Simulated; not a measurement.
## Cu: geometry relaxation

Cu (P6/mmm, 1 atom in the cell), computed with DFT, PBE, PAW with the program's default frozen-core files, scalar-relativistic, no spin polarisation.

Its volume is 0.52 times that of the source entry. It belongs to a series of runs on one base structure; here: shape and atoms relaxed at 0.52 of the volume. Figures and captions count atoms from 1; the log counts them from 0 in places.

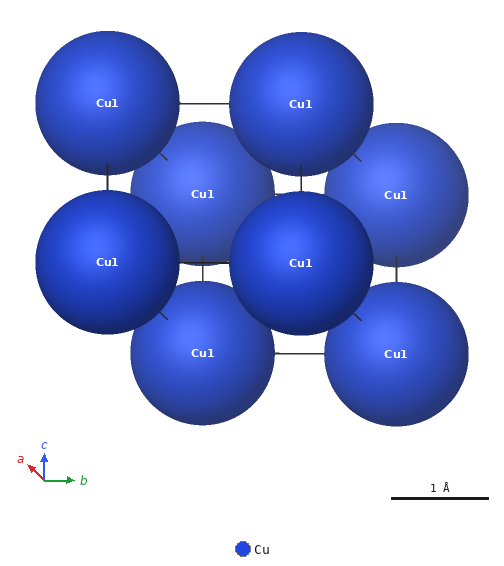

*The structure as given in the input (spheres-only view of the cell of the calculation, seen at an oblique angle; atoms are numbered from 1 in the order of the input).*

**Input file**
```yaml
crystal:
  lattice:
    - [2.0021658942, 0.0, 0.0]
    - [-1.0010829471, 1.733926527, 0.0]
    - [0.0, 0.0, 1.9488610404]
  atoms:
    - { symbol: Cu, position: [0.0, 0.0, 0.0] }
kpoints:
  mp_grid: { grid: [17, 17, 16] }
scf:
  occupations: { method: fermi_dirac, width: 0.05 }
hamiltonian:
  xc: pbe
  pseudopotentials: { kind: paw }
output:
  forces: true
  stress: true
  write_density: true
  write_potential: true
  elf: true
  volumetric_format: npy
relax:
  f_tol: 0.005
  max_steps: 30
  cell: { stress_tol: 0.49, fix: [volume] }
```

Hardware: 1 thread of Intel Xeon (Sapphire Rapids), 64 GiB of memory available, shared host.

Launched with:
```bash
dft run input.yaml --threads 1 --pin off --max-ram 2048MiB --backend cpu --events-out ev --progress --plain --runs-dir out
```

**The program's output**
```
Engine: dft, x86_64-unknown-linux-gnu
Pseudopotentials: kind: paw
Pseudopotential: Cu, paw, valence charge 19, recommended cutoff 420 eV (normal), Cu.paw
Functional definition: PBE
  parameter kappa = 0.804
  parameter beta = 0.06672455060314922
  exchange = pbe_x(kappa = kappa, mu = beta*pi^2/3)
  correlation = pbe_c(beta = beta)
Crystal: 1 atoms, lattice volume = 6.766 Å³
Basis set: ecut = 420 eV, 145 PW (Γ), exchange–correlation on 30×30×30 points (8 copies of the dense FFT grid, shifted against one another)
Bands: 14, of which v1, the nominal top of the filled ones, is band 10 counted from 1 (9 counted from 0)
Symmetry: 24 space group operations
Space group: P6/mmm (ITA 191), of the structure as read, at distance tolerance 1.9e-5 Å
k-points: 297 of 4624
Non-local potential: Cu, projectors of the file, l = 0: 3, l = 1: 2, l = 2: 3, l = 3: 1
PAW form: soft (Blöchl's): semilocal exchange-correlation on the pseudo side does not see the compensation charge
PAW one-centre angular grid: Cu, 590 points (default); XC on 64 Gauss nodes
Initial density: superposition of atomic densities (neutral atoms: chi_scale 0, normalization atom), corrected by the library's trained network
Initial wavefunctions: pseudopotential atomic-orbital guess
Functional: x = pbe(κ = 0.804, μ = 0.2195149727645171), c = pbe(β = 0.06672455060314922)
SCF iter   1: F=—  HF=-6620.920873 eV  |F-HF|=—  |Δ(HF+E_count)|=         —  Δρ=1.38e-2  dr2=7.23e-3  ethr=1.77e-3  ⟨swp⟩=5.6  Hψ=22576  notcnv=0
preconditioner: auto → none  [metal: Δε(μ)=0.103 eV  Ē_g=25.809 eV  σ=0.050 eV  W_gap=0.44  n_scr=2 (ndim 8)  ℏωp=47.3 eV  f_vac=0.000  D(μ)=0.13/eV (n_scr^D=0)  sad-step TF]
SCF iter   2: F=—  HF=-6620.920547 eV  |F-HF|=—  |Δ(HF+E_count)|=   3.26e-4  Δρ=4.77e-3  dr2=5.91e-4  ethr=3.80e-5  ⟨swp⟩=2.1  Hψ=9256  notcnv=0  defer=96
SCF iter   3: F=—  HF=-6620.920317 eV  |F-HF|=—  |Δ(HF+E_count)|=   2.30e-4  Δρ=2.72e-3  dr2=3.25e-4  ethr=3.11e-6  ⟨swp⟩=2.1  Hψ=7403  notcnv=0  defer=96
SCF iter   4: F=—  HF=-6620.920358 eV  |F-HF|=—  |Δ(HF+E_count)|=   4.16e-5  Δρ=7.35e-4  dr2=1.93e-5  ethr=1.71e-6  ⟨swp⟩=1.0  Hψ=4065  notcnv=0  defer=96
SCF iter   5: F=—  HF=-6620.920369 eV  |F-HF|=—  |Δ(HF+E_count)|=   1.08e-5  Δρ=1.96e-4  dr2=9.09e-7  ethr=1.02e-7  ⟨swp⟩=1.3  Hψ=4536  notcnv=0  defer=96
SCF iter   6: F=-6620.920370 eV  HF=-6620.920370 eV  |F-HF|=1.14e-8  |Δ(HF+E_count)|=   9.00e-7  Δρ=2.57e-5  dr2=1.73e-8  ethr=5.26e-10  ⟨swp⟩=8.4  Hψ=25203  notcnv=0
SCF 1 converged in 6 iterations: F = -6620.920370 eV  dr2 = 1.73e-8
  Residual-converged pass: ⟨swp⟩=1.0  Hψ=5352  notcnv=0  max |occ|·‖R‖ = 7.1e-9 eV (tolerance 1.0e-8 eV)  dr2=1.73e-8  dr2_onsite=1.65e-8  max |Δocc| = 7.6e-11
  greatest PAW one-centre occupation: 1.000 electrons in one spin orbital (limit 2), on the Cu atom at site 0 (counted from 0), in its partial waves of l = 0
relax step   1: F+E_penalty+E_count = -6620.92036984 eV  Δ(F+E_penalty+E_count) = +0.000e0 eV  max|allowed force component| = 0.000e0 eV/Å  Δτ_max = 0.0000 Å  P = +385.047 GPa  Ω = 6.766 Å³  fix = [volume]  reactions: volume +385.047 GPa  (6 SCF iters, dr2 threshold 1.00e-7 eV, accepted)
Initial density: handed on by an earlier stage of this run
Initial wavefunctions: those handed on with the density
iter 1 solved again at ethr=2.42e-7 eV; its pass at ethr=3.10e-3 eV (dr2=4.60e-5 eV) is discarded
SCF iter   1: F=—  HF=-6620.935508 eV  |F-HF|=—  |Δ(HF+E_count)|=         —  Δρ=1.25e-3  dr2=4.73e-5  ethr=2.42e-7  ⟨swp⟩=2.7  Hψ=32285  notcnv=0
preconditioner: auto → none  [metal: Δε(μ)=0.036 eV  Ē_g=25.737 eV  σ=0.050 eV  W_gap=0.17  n_scr=0 (ndim 8)  ℏωp=47.3 eV  f_vac=0.000  D(μ)=0.17/eV (n_scr^D=0)]
SCF iter   2: F=—  HF=-6620.935558 eV  |F-HF|=—  |Δ(HF+E_count)|=   4.95e-5  Δρ=5.27e-4  dr2=9.33e-6  ethr=2.42e-7  ⟨swp⟩=2.0  Hψ=5270  notcnv=0
SCF iter   3: F=—  HF=-6620.935582 eV  |F-HF|=—  |Δ(HF+E_count)|=   2.42e-5  Δρ=7.32e-4  dr2=1.69e-5  ethr=4.91e-8  ⟨swp⟩=2.1  Hψ=6467  notcnv=0
SCF iter   4: F=-6620.935575 eV  HF=-6620.935575 eV  |F-HF|=2.80e-8  |Δ(HF+E_count)|=   6.64e-6  Δρ=3.52e-5  dr2=1.92e-8  ethr=5.26e-10  ⟨swp⟩=6.6  Hψ=26405  notcnv=0
SCF 2 converged in 4 iterations: F = -6620.935575 eV  dr2 = 1.92e-8
relax step   2: F+E_penalty+E_count = -6620.93557518 eV  Δ(F+E_penalty+E_count) = -1.521e-2 eV  max|allowed force component| = 0.000e0 eV/Å  Δτ_max = 0.0000 Å  P = +383.618 GPa  Ω = 6.766 Å³  energy of the carried Pulay correction = +8.321e-6 eV  fix = [volume]  reactions: volume +383.618 GPa  (4 SCF iters, dr2 threshold 1.00e-7 eV, accepted)
iter 1 solved again at ethr=3.01e-10 eV; its pass at ethr=3.10e-3 eV (dr2=5.72e-8 eV) is discarded
SCF iter   1: F=—  HF=-6620.935578 eV  |F-HF|=—  |Δ(HF+E_count)|=         —  Δρ=5.45e-5  dr2=6.19e-8  ethr=3.01e-10  ⟨swp⟩=3.3  Hψ=29988  notcnv=0
preconditioner: auto → none  [metal: Δε(μ)=0.038 eV  Ē_g=25.737 eV  σ=0.050 eV  W_gap=0.19  n_scr=0 (ndim 8)  ℏωp=47.3 eV  f_vac=0.000  D(μ)=0.17/eV (n_scr^D=0)]
SCF iter   2: F=-6620.935581 eV  HF=-6620.935581 eV  |F-HF|=1.00e-8  |Δ(HF+E_count)|=   3.08e-6  Δρ=2.58e-5  dr2=1.53e-8  ethr=3.01e-10  ⟨swp⟩=6.9  Hψ=21323  notcnv=0
SCF 3 converged in 2 iterations: F = -6620.935581 eV  dr2 = 1.53e-8
relax step   3: F+E_penalty+E_count = -6620.93558130 eV  Δ(F+E_penalty+E_count) = -6.118e-6 eV  max|allowed force component| = 0.000e0 eV/Å  Δτ_max = 0.0000 Å  P = +383.631 GPa  Ω = 6.766 Å³  energy of the carried Pulay correction = +8.153e-6 eV  fix = [volume]  reactions: volume +383.631 GPa  (2 SCF iters, dr2 threshold 1.00e-7 eV, accepted)
Initial wavefunctions: pseudopotential atomic-orbital guess (no wavefunctions were taken with the density)
iter 1 solved again at ethr=4.13e-10 eV; its pass at ethr=3.10e-3 eV (dr2=7.85e-8 eV) is discarded
SCF iter   1: F=—  HF=-6620.935559 eV  |F-HF|=—  |Δ(HF+E_count)|=         —  Δρ=4.37e-5  dr2=2.17e-8  ethr=4.13e-10  ⟨swp⟩=4.5  Hψ=37994  notcnv=0
preconditioner: auto → none  [metal: Δε(μ)=0.038 eV  Ē_g=25.737 eV  σ=0.050 eV  W_gap=0.18  n_scr=0 (ndim 8)  ℏωp=47.3 eV  f_vac=0.000  D(μ)=0.17/eV (n_scr^D=0)]
SCF iter   2: F=—  HF=-6620.935562 eV  |F-HF|=—  |Δ(HF+E_count)|=   3.10e-6  Δρ=3.37e-5  dr2=2.37e-8  ethr=1.14e-10  ⟨swp⟩=2.0  Hψ=6432  notcnv=0
SCF iter   3: F=—  HF=-6620.935562 eV  |F-HF|=—  |Δ(HF+E_count)|=   6.10e-9  Δρ=1.39e-5  dr2=4.49e-9  ethr=1.14e-10  ⟨swp⟩=2.3  Hψ=6019  notcnv=0
SCF iter   4: F=-6620.935562 eV  HF=-6620.935562 eV  |F-HF|=2.18e-11  |Δ(HF+E_count)|=  8.73e-10  Δρ=1.36e-6  dr2=2.74e-11  ethr=5.05e-12  ⟨swp⟩=5.5  Hψ=22959  notcnv=0
SCF 4 converged in 4 iterations: F = -6620.935562 eV  dr2 = 2.74e-11
relax step   4: F+E_penalty+E_count = -6620.93556185 eV  Δ(F+E_penalty+E_count) = +1.945e-5 eV  max|allowed force component| = 0.000e0 eV/Å  Δτ_max = 0.0000 Å  P = +383.647 GPa  Ω = 6.766 Å³  fix = [volume]  reactions: volume +383.647 GPa  stress off target by 6.84e-3 GPa on what of the cell is left free  SCF on the basis re-selected at this cell (its energy is not comparable with the rows above)  (4 SCF iters)
```

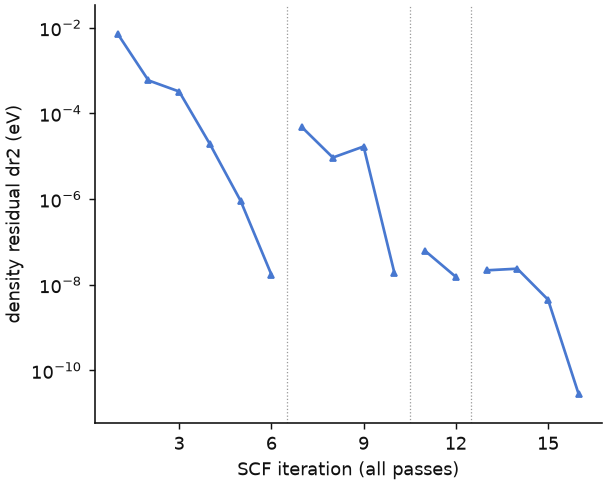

*Convergence of the self-consistent field: density residual dr2 against the SCF iteration. The dotted lines part the SCF passes of the relaxation: geometry steps, rejected trials and re-solves on a re-selected basis.*

The passes take 6, 4, 2 and 4 iterations.

```
basis re-selected at this cell: Δ(F+E_penalty+E_count) = +1.945e-5 eV, ΔP = +0.016 GPa vs the last step (what re-selecting the basis moved, of the pressure what is left beyond the Pulay correction that the steps carried, after the strain that the cell walked since its last selection, with what the two solves' SCF thresholds leave and, on support functions, any second-order correction that the steps lacked; it is no measure of the basis error at this ecutwfc). This SCF's stress stands 6.84e-3 GPa from its target on what of the cell is left free (relax.cell.stress_tol is 4.90e-1 GPa) and its largest allowed force component is 0.00e0 eV/Å (relax.f_tol is 5.00e-3 eV/Å): within both
SCF converged after 4 iterations
Free energy (F): -6620.935562 eV
Harris-Foulkes:  -6620.935562 eV  (|F-HF|=2.18e-11)
Internal energy: -6620.934116 eV  (E = F + TS)
E sigma→0 (E₀):  -6620.934839 eV
Entropy (-TS):   -0.001446 eV (-1.446 meV/atom)
Fermi energy:    33.037426 eV
--- Per-component energies (eV) ---
  E_band       = -95.636407
  E_kinetic    = 313.209839
  E_local      = -3056.675902  (includes V_loc(G=0)·N_el)
  E_nonlocal   = 400.388019
  E_hartree    = 1413.766869
  E_xc         = -95.172610
  E_vxc        = -123.237314  (∫ρ·V_xc dr)
  E_paw        = -1666.158837  (= ΣΔE_a)
  E_vpaw       = -456.855219  (= ΣTr[D̂ρ^β])
  E_aug_tail   = 0.000324  (compensation charges beyond the density's cutoff)
  E_ewald      = -3930.291817
  E_smearing   = -0.001446  (= −TS)
  E_closure    = -0.000000  (closes the sum)
  Σ components = -6620.935562   (vs F -6620.935562, Δ=0.00e0)
--- Forces (eV/Å), atoms counted from 1 ---
  atom   1  Cu    -0.00000000     0.00000000     0.00000000
  max |Σ_I F_I| component: 1.64e-32 eV/Å
--- Stress (GPa, compression-positive) ---
      383.643646       0.000000      -0.000000
        0.000000     383.643646      -0.000000
       -0.000000      -0.000000     383.653903
  P = ⅓ Tr σ = 383.6471 GPa (3836.471 kbar)
--- Band table (eV; the first three rows and the last of 297) ---
  k-point 0: bands = ["-81.8214", "-38.6352", "-38.6352", "-38.5288", "18.4916", "24.1755", "27.2470", "27.2470", "30.9160", "30.9160", "57.8492", "60.0478", "65.2319", "68.4188"]
  k-point 1: bands = ["-81.8146", "-38.6317", "-38.6317", "-38.5722", "18.6644", "24.2824", "27.2682", "27.2682", "30.8319", "30.8319", "56.0120", "60.1925", "67.1618", "68.7003"]
  k-point 2: bands = ["-81.7954", "-38.6956", "-38.6216", "-38.6216", "19.1682", "24.5942", "27.3287", "27.3287", "30.5958", "30.5958", "52.6806", "60.6248", "69.5208", "69.5208"]
  k-point 296: bands = ["-81.4129", "-39.4270", "-39.2819", "-39.1588", "24.3665", "25.1643", "27.3158", "28.1828", "31.8215", "45.0288", "46.4409", "49.0776", "49.2421", "50.3272"]
--- Relaxed structure (3 steps of the walk, 3 accepted, 1 SCFs on fresh bases) ---
  F+E_penalty+E_count = -6620.93556185 eV   max|allowed force component| = 0.000e0 eV/Å   (the final SCF, on the basis selected at the relaxed cell)
  cell:  # Å, volume = 6.7657 Å³
    - [2.0155435669505954, 0.0, 0.0]
    - [-1.0077717834752977, 1.745511931413517, 0.0]
    - [0.0, 0.0, 1.923076725969751]
  atoms:
    - { symbol: Cu, position: [0.0, 0.0, 0.0] }
```

**File rho_z.tsv**
```
# z_ang	rho[e/angstrom^3]
# format = dft-planar-average/11
# lattice	2.015543567	0.000000000	0.000000000
# lattice	-1.007771783	1.745511931	0.000000000
# lattice	0.000000000	0.000000000	1.923076726
# sites	1
# site	29	0.000000000	0.000000000	0.000000000
0.000000	7.588525e0
0.128205	6.642688e0
0.256410	4.566870e0
0.384615	2.653680e0
0.512820	1.459789e0
0.641026	8.587005e-1
0.769231	5.904892e-1
0.897436	4.956978e-1
1.025641	4.956978e-1
1.153846	5.904892e-1
1.282051	8.587005e-1
1.410256	1.459789e0
1.538461	2.653680e0
1.666666	4.566870e0
1.794872	6.642688e0
```

**File v_z.tsv**
```
# z_ang	v_es[eV]	v_tot[eV]
# format = dft-planar-average/11
# xc	pbe
# density_cutoff_ev	1680
# datasets	Cu=:simpson_from_first_knot:soft
# lattice	2.015543567	0.000000000	0.000000000
# lattice	-1.007771783	1.745511931	0.000000000
# lattice	0.000000000	0.000000000	1.923076726
# sites	1
# site	29	0.000000000	0.000000000	0.000000000
0.000000	1.815595e0	-1.612278e1
0.128205	2.652910e0	-1.501552e1
0.256410	5.160648e0	-1.177740e1
0.384615	9.278542e0	-6.605749e0
0.512820	1.461643e1	-1.205198e-1
0.641026	2.021524e1	6.546110e0
0.769231	2.474221e1	1.186509e1
0.897436	2.720942e1	1.462440e1
1.025641	2.720942e1	1.462440e1
1.153846	2.474221e1	1.186509e1
1.282051	2.021524e1	6.546110e0
1.410256	1.461643e1	-1.205198e-1
1.538461	9.278542e0	-6.605749e0
1.666666	5.160648e0	-1.177740e1
1.794872	2.652910e0	-1.501552e1
```

**Trajectory as extended XYZ (Å, eV, eV/Å), 4 frames, from step=1 to step=4**
```
1
Lattice="2.0022 0.0000 0.0000 -1.0011 1.7339 0.0000 0.0000 0.0000 1.9489" Properties=species:S:1:pos:R:3:forces:R:3 step=1 energy=-6620.92037 pressure_GPa=385.05
Cu    0.0000    0.0000    0.0000    0.0000   0.0000   0.0000
1
Lattice="2.0158 0.0000 0.0000 -1.0079 1.7458 0.0000 0.0000 0.0000 1.9225" Properties=species:S:1:pos:R:3:forces:R:3 step=2 energy=-6620.93558 pressure_GPa=383.62
Cu    0.0000    0.0000    0.0000    0.0000   0.0000   0.0000
1
Lattice="2.0155 0.0000 0.0000 -1.0078 1.7455 0.0000 0.0000 0.0000 1.9231" Properties=species:S:1:pos:R:3:forces:R:3 step=3 energy=-6620.93558 pressure_GPa=383.63
Cu    0.0000    0.0000    0.0000    0.0000   0.0000   0.0000
1
Lattice="2.0155 0.0000 0.0000 -1.0078 1.7455 0.0000 0.0000 0.0000 1.9231" Properties=species:S:1:pos:R:3:forces:R:3 step=4 energy=-6620.93556 pressure_GPa=383.65
Cu    0.0000    0.0000    0.0000    0.0000   0.0000   0.0000
```

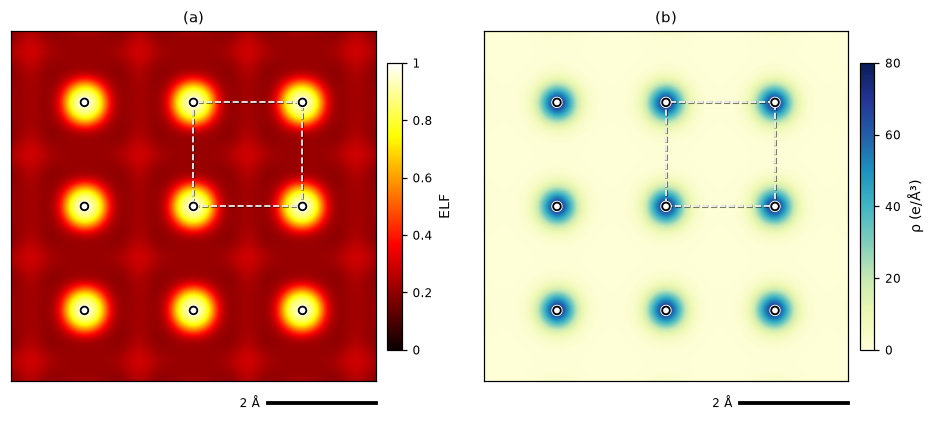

*(a) ELF; (b) valence charge density (pseudo) on the (100) plane of the conventional cell. Circles mark the nuclei in the plane (Cu).*

The section cuts through Cu sites. Cu–Cu (1.92 Å): ρ at the midpoint is about 0.92 e/Å³; the ELF is about 0.20 at the midpoint; no shared electron pair. Cu–Cu (2.02 Å): ρ is about 0.76 e/Å³ halfway; the ELF is about 0.25 at the midpoint; no shared electron pair. Away from the nuclei the density in this plane falls to 0.39 e/Å³ at its lowest. The strong features right at Cu lie inside the PAW spheres (semicore, d or f shells) and say nothing about bonding. Core electrons are frozen (PAW), so the fields are smoothed inside the atomic spheres.

**Key numbers**

| quantity | value |
| --- | --- |
| outcome | converged |
| space group (tolerance 0.01 Å) | P6/mmm (191) |
| electrons treated | 19 |
| free energy | −6620.9356 eV |
| Fermi energy | 33.037 eV |
| pressure | 383.65 GPa |
| final volume | 6.77 Å³ |
| largest force (length of the vector) at the end | under 0.001 eV/Å |
| final cell | a = 2.016 Å, b = 2.016 Å, c = 1.923 Å, α = 90.00°, β = 90.00°, γ = 120.00° |
| wall time | 6.7 s |
| peak memory | 0.37 GiB |

**Notes**

The cell is under a pressure of 384 GPa at this level, so it is not at its equilibrium volume.
